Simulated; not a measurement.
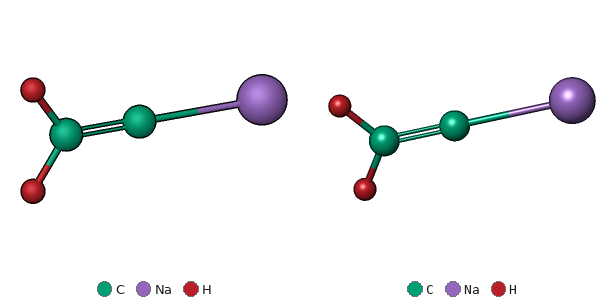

The picture comes from a calculation with the program.

Both panels show the same species.

The species is neutral and a spin doublet.

Identify the structure.

Formula C2H2Na. Its SMILES string is `C=[C][Na]`. It is an open-shell species. All atoms lie on one plane. Coordination: 1 C trigonal planar; 1 C linear.

Cost: the PBE0-D4/def2-TZVP relaxation behind this (5 atoms in its input) took 25 s of wall time on 2 threads of Arm Neoverse V1. The host was shared with other jobs. The program was a development build.
